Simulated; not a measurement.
# Li(100) + 1 ML F (hollow) / vacuum / Li(100): current against voltage

Does a monolayer on one electrode make the current depend on the sign of the bias? Case: Li(100) + 1 ML F (hollow) / vacuum / Li(100).

Main program and level: unnamed code; plane-wave DFT, PBE, PAW files; relaxation of a short slab with its outermost layers held, in the first sound run; inputs show where later runs differ.

### 1. The structure

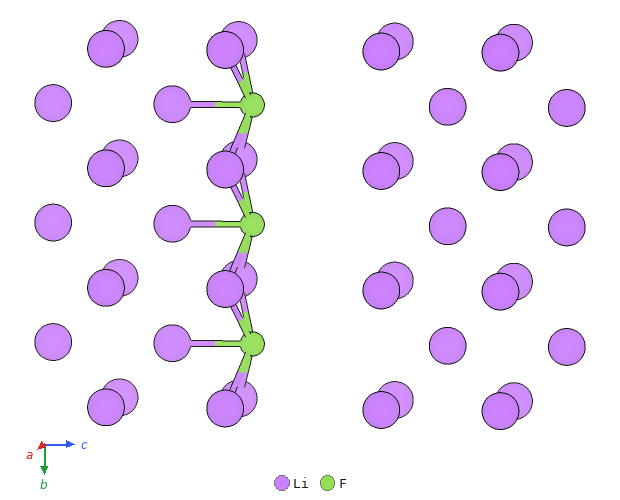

Start, viewed from the side, with the c axis across the page; lithium purple, fluorine green. 1×3×1 cells are drawn. Some periodic images of atoms are drawn too.

The cell holds 9 atoms: 8 Li and 1 F. Cell: a = 3.510 Å, b = 3.510 Å, c = 30.130 Å, α = 90.0°, β = 90.0°, γ = 90.0°. It derives from Li. Vacuum lies along c.

Coordinates:

```cif
data_structure
_symmetry_space_group_name_H-M 'P 1'
_symmetry_Int_Tables_number 1
_cell_length_a 3.5100
_cell_length_b 3.5100
_cell_length_c 30.1300
_cell_angle_alpha 90.000
_cell_angle_beta 90.000
_cell_angle_gamma 90.000
_cell_volume 371.20
loop_
_atom_site_label
_atom_site_type_symbol
_atom_site_fract_x
_atom_site_fract_y
_atom_site_fract_z
_atom_site_occupancy
Li1 Li 0.50000 0.50000 0.19914 1
Li2 Li 0.00000 0.00000 0.25738 1
Li3 Li 0.50000 0.50000 0.31563 1
Li4 Li 0.00000 0.00000 0.37388 1
F5 F 0.50000 0.50000 0.39379 1
Li6 Li 0.00000 0.00000 0.52655 1
Li7 Li 0.50000 0.50000 0.58480 1
Li8 Li 0.00000 0.00000 0.64305 1
Li9 Li 0.50000 0.50000 0.70129 1
```

### 2. Relaxation of a short slab

The distances at the junction aren't known in advance. A short slab of four layers a side finds them cheaply; its lowest layers are held, and so are the top ones, which fixes the distance between the electrodes.

input.yaml

```yaml
crystal:
  lattice:
    - [3.51, 0.0, 0.0]
    - [0.0, 3.51, 0.0]
    - [0.0, 0.0, 30.13]
  atoms:
    - { symbol: Li, position: [0.5, 0.5, 0.1991370727] }
    - { symbol: Li, position: [0.0, 0.0, 0.2573846664] }
    - { symbol: Li, position: [0.5, 0.5, 0.3156322602] }
    - { symbol: Li, position: [0.0, 0.0, 0.373879854] }
    - { symbol: F, position: [0.5, 0.5, 0.3937935612] }
    - { symbol: Li, position: [0.0, 0.0, 0.5265516097] }
    - { symbol: Li, position: [0.5, 0.5, 0.5847992035] }
    - { symbol: Li, position: [0.0, 0.0, 0.6430467972] }
    - { symbol: Li, position: [0.5, 0.5, 0.701294391] }
kpoints:
  mp_grid: { grid: [7, 7, 1] }
hamiltonian:
  xc: pbe
scf:
  occupations: { method: fermi_dirac, width: 0.1 }
relax:
  f_tol: 0.03
  max_steps: 80
  constraints: [{ sites: [0, 1, 8, 7] }]
output:
  write_potential: true
  write_density: true
  volumetric_format: npy
```

Started as:

```bash
dft run input.yaml --threads 8 --pin off --max-ram 14336MiB --backend cpu --events-out ev --progress --plain --runs-dir out
```

Numbers of over 12 decimals in the logs are rounded to 6 here.

Output:

```text
Engine: dft, aarch64-unknown-linux-gnu
Pseudopotentials: kind: paw
Pseudopotential: Li, paw, valence charge 3, recommended cutoff 420 eV (normal), Li.paw
Pseudopotential: F, paw, valence charge 7, recommended cutoff 420 eV (normal), F.paw
Functional definition: PBE
  parameter kappa = 0.804
  parameter beta = 0.066725
  exchange = pbe_x(kappa = kappa, mu = beta*pi^2/3)
  correlation = pbe_c(beta = beta)
Crystal: 9 atoms, lattice volume = 371.205 Å³
Basis set: ecut = 420 eV, 7217 PW (Γ), exchange–correlation on 48×48×432 points (8 copies of the dense FFT grid, shifted against one another)
Bands: 25, of which v1, the nominal top of the filled ones, is band 16 counted from 1 (15 counted from 0)
Symmetry: 8 space group operations
Space group: P4mm (ITA 99), of the structure as read, at distance tolerance 7.2e-5 Å
k-points: 10 of 49
Non-local potential: Li, projectors of the file, l = 0: 3, l = 1: 2, l = 2: 1
Non-local potential: F, projectors of the file, l = 0: 2, l = 1: 2, l = 2: 1
PAW form: soft (Blöchl's): semilocal exchange-correlation on the pseudo side does not see the compensation charge
PAW one-centre angular grid: Li, 110 points (default); XC on 64 Gauss nodes
PAW one-centre angular grid: F, 110 points (default); XC on 64 Gauss nodes
Initial density: superposition of atomic densities (neutral atoms: chi_scale 0, normalization atom), corrected by the library's trained network
Initial wavefunctions: pseudopotential atomic-orbital guess
Functional: x = pbe(κ = 0.804, μ = 0.219515), c = pbe(β = 0.066725)
SCF iter   1: F=—  HF=-2447.395478 eV  |F-HF|=—  |Δ(HF+E_count)|=         —  Δρ=1.04e-2  dr2=5.84e1  ethr=1.77e-3  ⟨swp⟩=8.4  Hψ=1496  notcnv=0
preconditioner: auto → LDOS  [metal: Δε(μ)=0.030 eV  Ē_g=5.191 eV  σ=0.100 eV  W_gap=0.08  n_scr=28 (ndim 8)  ℏωp=6.9 eV  f_vac=0.376  D(μ)=3.47/eV (n_scr^D=12)  β→1.0]
SCF iter   2: F=—  HF=-2446.430451 eV  |F-HF|=—  |Δ(HF+E_count)|=   9.65e-1  Δρ=3.19e-3  dr2=1.26e0  ethr=1.77e-3  ⟨swp⟩=3.0  Hψ=445  notcnv=0  defer=1
SCF iter   3: F=—  HF=-2446.397316 eV  |F-HF|=—  |Δ(HF+E_count)|=   3.31e-2  Δρ=2.23e-3  dr2=2.26e-2  ethr=1.77e-3  ⟨swp⟩=2.1  Hψ=389  notcnv=0
SCF iter   4: F=—  HF=-2446.395681 eV  |F-HF|=—  |Δ(HF+E_count)|=   1.64e-3  Δρ=1.41e-3  dr2=6.58e-3  ethr=7.28e-5  ⟨swp⟩=2.0  Hψ=372  notcnv=0
SCF iter   5: F=—  HF=-2446.394530 eV  |F-HF|=—  |Δ(HF+E_count)|=   1.15e-3  Δρ=2.52e-4  dr2=6.66e-4  ethr=2.12e-5  ⟨swp⟩=2.0  Hψ=295  notcnv=0
SCF iter   6: F=—  HF=-2446.394498 eV  |F-HF|=—  |Δ(HF+E_count)|=   3.20e-5  Δρ=1.07e-4  dr2=8.72e-5  ethr=2.15e-6  ⟨swp⟩=1.0  Hψ=250  notcnv=0
SCF iter   7: F=-2446.394494 eV  HF=-2446.394495 eV  |F-HF|=1.54e-6  |Δ(HF+E_count)|=   3.02e-6  Δρ=1.64e-5  dr2=3.06e-6  ethr=7.26e-8  ⟨swp⟩=9.5  Hψ=1772  notcnv=0
SCF 1 converged in 7 iterations: F = -2446.394494 eV  dr2 = 3.06e-6
  greatest PAW one-centre occupation: 1.000 electrons in one spin orbital (limit 2), on the Li atom at site 5 (counted from 0), in its partial waves of l = 0
relax step   1: F+E_penalty+E_count = -2446.39449356 eV  Δ(F+E_penalty+E_count) = +0.000e0 eV  max|allowed force component| = 1.358e0 eV/Å  Δτ_max = 0.0000 Å  (7 SCF iters, dr2 threshold 2.25e-5 eV, accepted)
Initial density: handed on by an earlier stage of this run
Initial wavefunctions: those handed on with the density
iter 1 solved again at ethr=1.91e-3 eV; its pass at ethr=3.10e-3 eV (dr2=5.91e-1 eV) is discarded
SCF iter   1: F=—  HF=-2446.791953 eV  |F-HF|=—  |Δ(HF+E_count)|=         —  Δρ=4.04e-3  dr2=5.90e-1  ethr=1.91e-3  ⟨swp⟩=1.0  Hψ=1209  notcnv=0  defer=1
preconditioner: auto → LDOS  [metal: Δε(μ)=0.028 eV  Ē_g=5.146 eV  σ=0.100 eV  W_gap=0.07  n_scr=28 (ndim 8)  ℏωp=6.9 eV  f_vac=0.361  D(μ)=4.04/eV (n_scr^D=12)  β→1.0]
SCF iter   2: F=—  HF=-2446.744100 eV  |F-HF|=—  |Δ(HF+E_count)|=   4.79e-2  Δρ=2.56e-3  dr2=1.06e-1  ethr=1.90e-3  ⟨swp⟩=2.3  Hψ=440  notcnv=0  defer=2
SCF iter   3: F=—  HF=-2446.732611 eV  |F-HF|=—  |Δ(HF+E_count)|=   1.15e-2  Δρ=1.33e-3  dr2=7.38e-3  ethr=3.42e-4  ⟨swp⟩=2.1  Hψ=462  notcnv=0  defer=1
SCF iter   4: F=—  HF=-2446.732022 eV  |F-HF|=—  |Δ(HF+E_count)|=   5.89e-4  Δρ=8.61e-4  dr2=1.81e-3  ethr=2.38e-5  ⟨swp⟩=2.0  Hψ=336  notcnv=0  defer=1
SCF iter   5: F=—  HF=-2446.731689 eV  |F-HF|=—  |Δ(HF+E_count)|=   3.33e-4  Δρ=2.10e-4  dr2=1.55e-4  ethr=5.85e-6  ⟨swp⟩=2.0  Hψ=286  notcnv=0  defer=1
SCF iter   6: F=-2446.731689 eV  HF=-2446.731691 eV  |F-HF|=1.85e-6  |Δ(HF+E_count)|=   2.00e-6  Δρ=4.44e-5  dr2=8.12e-6  ethr=3.23e-7  ⟨swp⟩=8.0  Hψ=1550  notcnv=0
SCF 2 converged in 6 iterations: F = -2446.731689 eV  dr2 = 8.12e-6
relax step   2: F+E_penalty+E_count = -2446.73168890 eV  Δ(F+E_penalty+E_count) = -3.372e-1 eV  max|allowed force component| = 9.041e-1 eV/Å  Δτ_max = 0.1948 Å  (6 SCF iters, dr2 threshold 1.00e-4 eV, accepted)
iter 1 solved again at ethr=1.17e-3 eV; its pass at ethr=3.10e-3 eV (dr2=3.64e-1 eV) is discarded
SCF iter   1: F=—  HF=-2446.987222 eV  |F-HF|=—  |Δ(HF+E_count)|=         —  Δρ=4.85e-3  dr2=3.64e-1  ethr=1.17e-3  ⟨swp⟩=1.0  Hψ=1184  notcnv=0
preconditioner: auto → LDOS  [metal: Δε(μ)=0.179 eV  Ē_g=5.615 eV  σ=0.100 eV  W_gap=0.39  n_scr=28 (ndim 8)  ℏωp=6.9 eV  f_vac=0.363  D(μ)=3.95/eV (n_scr^D=12)  β→1.0]
SCF iter   2: F=—  HF=-2446.939528 eV  |F-HF|=—  |Δ(HF+E_count)|=   4.77e-2  Δρ=3.69e-3  dr2=1.25e-1  ethr=1.17e-3  ⟨swp⟩=2.5  Hψ=418  notcnv=0  defer=1
SCF iter   3: F=—  HF=-2446.919735 eV  |F-HF|=—  |Δ(HF+E_count)|=   1.98e-2  Δρ=1.33e-3  dr2=8.26e-3  ethr=4.03e-4  ⟨swp⟩=2.0  Hψ=424  notcnv=0  defer=1
SCF iter   4: F=—  HF=-2446.918957 eV  |F-HF|=—  |Δ(HF+E_count)|=   7.79e-4  Δρ=6.83e-4  dr2=1.57e-3  ethr=2.66e-5  ⟨swp⟩=2.0  Hψ=406  notcnv=0  defer=1
SCF iter   5: F=—  HF=-2446.918764 eV  |F-HF|=—  |Δ(HF+E_count)|=   1.93e-4  Δρ=2.75e-4  dr2=3.49e-4  ethr=5.06e-6  ⟨swp⟩=2.0  Hψ=278  notcnv=0  defer=1
SCF iter   6: F=-2446.918711 eV  HF=-2446.918727 eV  |F-HF|=1.56e-5  |Δ(HF+E_count)|=   3.67e-5  Δρ=6.45e-5  dr2=2.47e-5  ethr=1.65e-7  ⟨swp⟩=8.0  Hψ=1484  notcnv=0
SCF 3 converged in 6 iterations: F = -2446.918711 eV  dr2 = 2.47e-5
  greatest PAW one-centre occupation: 1.000 electrons in one spin orbital (limit 2), on the Li atom at site 2 (counted from 0), in its partial waves of l = 0
relax step   3: F+E_penalty+E_count = -2446.91871118 eV  Δ(F+E_penalty+E_count) = -1.870e-1 eV  max|allowed force component| = 1.865e-1 eV/Å  Δτ_max = 0.1948 Å  (6 SCF iters, dr2 threshold 5.11e-5 eV, accepted)
[...]
relax step   4: F+E_penalty+E_count = -2446.92423111 eV  Δ(F+E_penalty+E_count) = -5.520e-3 eV  max|allowed force component| = 6.539e-2 eV/Å  Δτ_max = 0.0483 Å  (6 SCF iters, dr2 threshold 2.18e-6 eV, accepted)
SCF iter   1: F=—  HF=-2446.925669 eV  |F-HF|=—  |Δ(HF+E_count)|=         —  Δρ=3.91e-4  dr2=1.36e-2  ethr=4.48e-4  ⟨swp⟩=2.1  Hψ=512  notcnv=0  defer=2
preconditioner: auto → LDOS  [metal: Δε(μ)=0.154 eV  Ē_g=5.692 eV  σ=0.100 eV  W_gap=0.34  n_scr=28 (ndim 8)  ℏωp=6.9 eV  f_vac=0.361  D(μ)=4.10/eV (n_scr^D=12)  β→1.0]
SCF iter   2: F=—  HF=-2446.925179 eV  |F-HF|=—  |Δ(HF+E_count)|=   4.90e-4  Δρ=1.77e-4  dr2=2.63e-4  ethr=4.38e-5  ⟨swp⟩=1.0  Hψ=330  notcnv=0  defer=2
SCF iter   3: F=—  HF=-2446.925161 eV  |F-HF|=—  |Δ(HF+E_count)|=   1.82e-5  Δρ=1.12e-4  dr2=4.30e-5  ethr=8.48e-7  ⟨swp⟩=2.0  Hψ=287  notcnv=0  defer=2
SCF iter   4: F=—  HF=-2446.925168 eV  |F-HF|=—  |Δ(HF+E_count)|=   7.21e-6  Δρ=4.02e-5  dr2=7.90e-6  ethr=1.39e-7  ⟨swp⟩=2.0  Hψ=291  notcnv=0  defer=2
SCF iter   5: F=—  HF=-2446.925168 eV  |F-HF|=—  |Δ(HF+E_count)|=   6.43e-7  Δρ=7.69e-6  dr2=5.19e-7  ethr=2.55e-8  ⟨swp⟩=2.0  Hψ=284  notcnv=0  defer=2
SCF iter   6: F=-2446.925168 eV  HF=-2446.925168 eV  |F-HF|=4.44e-9  |Δ(HF+E_count)|=   5.49e-8  Δρ=1.61e-6  dr2=2.08e-8  ethr=3.23e-10  ⟨swp⟩=8.0  Hψ=1202  notcnv=0
SCF 5 converged in 6 iterations: F = -2446.925168 eV  dr2 = 2.08e-8
relax step   5: F+E_penalty+E_count = -2446.92516769 eV  Δ(F+E_penalty+E_count) = -9.366e-4 eV  max|allowed force component| = 5.114e-3 eV/Å  Δτ_max = 0.0281 Å  (6 SCF iters, accepted)
NSCF: frozen V_eff on 10 k-points
the band table was solved once a step of the walk had ended and its energy, with any forces and stress, was formed, with the checks that follow a solve (1548 applications of the Hamiltonian). They found nothing against the state; the energy, forces and stress were not computed again (output.eigenvalues in the input reference)
WARN: The output density's exchange-correlation potential varies sharply where the density is thin. Do not read a vacuum level from v_tot or v_xc, or from such a field of the output density. On a cell that repeats whose density bears no net charge and no dipole along the vacuum's axis use v_es (v_loc + v_h of the components); under efield.dipole_correction with no amplitude use v_es + v_field, which holds any externa [...]
SCF converged after 6 iterations
Free energy (F): -2446.925168 eV
Harris-Foulkes:  -2446.925168 eV  (|F-HF|=4.44e-9)
Internal energy: -2446.789147 eV  (E = F + TS)
E sigma→0 (E₀):  -2446.857157 eV
Entropy (-TS):   -0.136021 eV (-15.113 meV/atom)
Fermi energy:    -0.801270 eV
--- Per-component energies (eV) ---
  E_band       = -870.815456
  E_kinetic    = 371.404756
  E_local      = -9703.220386  (includes V_loc(G=0)·N_el)
  E_nonlocal   = -193.259068
  E_hartree    = 4512.273252
  E_xc         = -158.580209
  E_vxc        = -203.529663  (∫ρ·V_xc dr)
  E_paw        = -368.081410  (= ΣΔE_a)
  E_vpaw       = -166.753403  (= ΣTr[D̂ρ^β])
  E_aug_tail   = 0.002157  (compensation charges beyond the density's cutoff)
  E_ewald      = 3092.671761
  E_smearing   = -0.136021  (= −TS)
  E_closure    = 0.000000  (closes the sum)
  Σ components = -2446.925168   (vs F -2446.925168, Δ=0.00e0)
--- Forces (eV/Å), atoms counted from 1 ---
  atom   1  Li    -0.00000000     0.00000000    -0.02865019
  atom   2  Li    -0.00000000     0.00000000     0.05088903
  atom   3  Li    -0.00000000     0.00000000     0.00282403
  atom   4  Li    -0.00000000     0.00000000     0.00511356
  atom   5  F      0.00000000     0.00000000     0.00274619
  atom   6  Li     0.00000000     0.00000000     0.00125651
  atom   7  Li     0.00000000     0.00000000     0.00335081
  atom   8  Li     0.00000000     0.00000000    -0.03441500
  atom   9  Li     0.00000000     0.00000000    -0.00305206
  max |Σ_I F_I| component: 6.29e-5 eV/Å
--- Band table (eV; the first three rows and the last of 10) ---
  k-point 0: bands = [... 12 lower, -3.9787, -3.8031, -2.9149, -2.2469, -1.5365, -0.5304, -0.0865, 1.0042, ... 5 higher]
  k-point 1: bands = [... 12 lower, -3.7896, -3.6072, -2.7211, -2.0406, -1.3358, -0.3084, 0.0980, 1.1916, ... 5 higher]
  k-point 2: bands = [... 12 lower, -3.2211, -3.0299, -2.1485, -1.4712, -0.7747, 0.1930, 0.3618, 1.0020, ... 5 higher]
  k-point 9: bands = [... 12 lower, -0.7297, -0.4749, -0.0573, 0.2504, 0.5025, 1.1221, 1.3372, 1.9508, ... 5 higher]
--- Relaxed structure (5 steps of the walk, 5 accepted, 0 SCFs on fresh bases) ---
  F+E_penalty+E_count = -2446.92516769 eV   max|allowed force component| = 5.114e-3 eV/Å
  atoms:
    - { symbol: Li, position: [0.500000, 0.500000, 0.1991370727] }
    - { symbol: Li, position: [0.0, 0.0, 0.257385] }
    - { symbol: Li, position: [0.500000, 0.500000, 0.320115] }
    - { symbol: Li, position: [0, 0.0, 0.382191] }
    - { symbol: F, position: [0.500000, 0.500000, 0.379587] }
    - { symbol: Li, position: [0, 0.0, 0.527707] }
    - { symbol: Li, position: [0.500000, 0.500000, 0.587558] }
    - { symbol: Li, position: [0.0, 0.0, 0.643047] }
    - { symbol: Li, position: [0.500000, 0.500000, 0.701294] }
```

Wall time 5.5 s (8 threads of Arm Neoverse V2, shared host); peak memory 0.76 GiB; 35 s of CPU time.

This run has no spin polarisation although its electron count is odd.

Relaxation path:

```
step  energy less that of the first step (eV)  largest force component (eV/Å)
   1                                   0.0000                          1.3584
   2                                  -0.3372                          0.9041
   3                                  -0.5242                          0.1865
   4                                  -0.5297                          0.0654
   5                                  -0.5307                          0.0051
```

The run keeps the 8 symmetry operations that it works with, so distortions that break them were not tested.

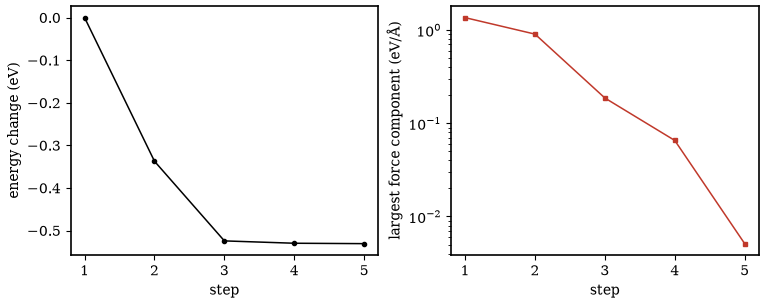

Energy and largest force along the relaxation.

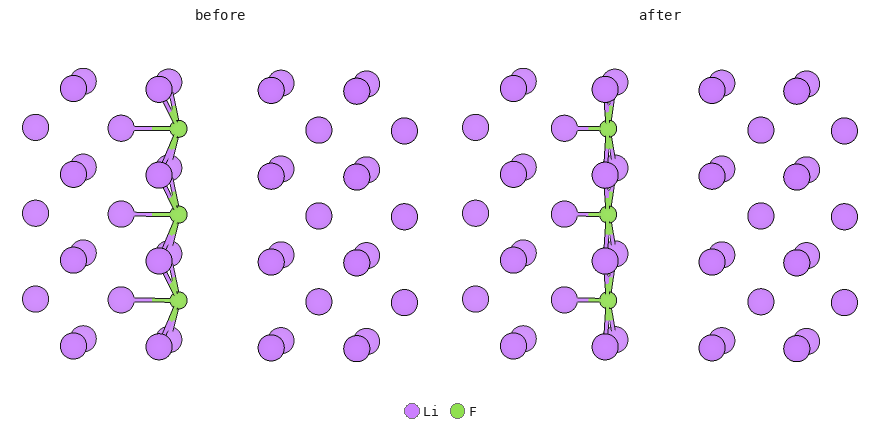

The structure before and after the relaxation, drawn at the same scale.

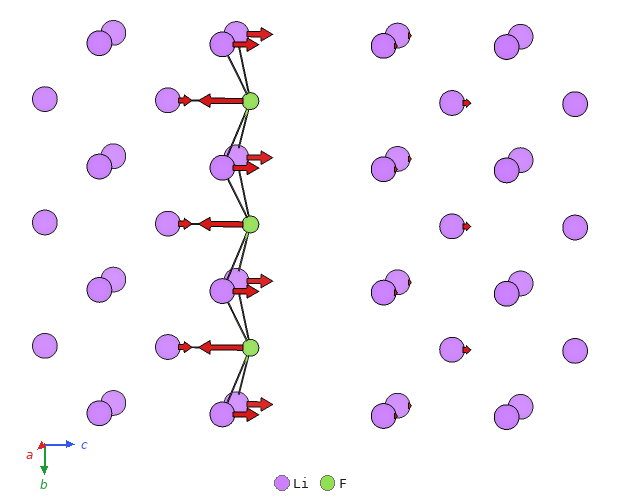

Displacements in the relaxation, exaggerated; the longest in the cell stands for 0.43 Å. 1×3×1 cells are drawn. Some periodic images of atoms are drawn too.

The atoms that moved most (Å):

```
atom     dx     dy      dz  length
  F5  0.000  0.000  -0.428   0.428
 Li4  0.000  0.000   0.250   0.250
 Li3  0.000  0.000   0.135   0.135
 Li7  0.000  0.000   0.083   0.083
 Li6  0.000  0.000   0.035   0.035
```

The relaxed structure:

```cif
data_structure
_symmetry_space_group_name_H-M 'P 1'
_symmetry_Int_Tables_number 1
_cell_length_a 3.5100
_cell_length_b 3.5100
_cell_length_c 30.1300
_cell_angle_alpha 90.000
_cell_angle_beta 90.000
_cell_angle_gamma 90.000
_cell_volume 371.20
loop_
_atom_site_label
_atom_site_type_symbol
_atom_site_fract_x
_atom_site_fract_y
_atom_site_fract_z
_atom_site_occupancy
Li1 Li 0.50000 0.50000 0.19914 1
Li2 Li 0.00000 0.00000 0.25738 1
Li3 Li 0.50000 0.50000 0.32011 1
Li4 Li 0.00000 0.00000 0.38219 1
F5 F 0.50000 0.50000 0.37959 1
Li6 Li 0.00000 0.00000 0.52771 1
Li7 Li 0.50000 0.50000 0.58756 1
Li8 Li 0.00000 0.00000 0.64305 1
Li9 Li 0.50000 0.50000 0.70129 1
```

This step gave:

* free energy: -2446.9252 eV
* energy at zero smearing: -2446.8572 eV
* Fermi energy: -0.8013 eV

The largest force component on a free atom ends at 0.0051 eV/Å, under the tolerance of 0.03, after 5 steps.

(Part 1 of 2 ends here.)

[Logs are printed without paths, hosts, clocks, repeated set-up lines and the standing remarks that a program may print on its own settings, such as how far it seeks lower states.]

[Hosts, paths, dates, database ids (printed as entryN), source tags and the programs' standing remarks are cut or masked in the printed files.]
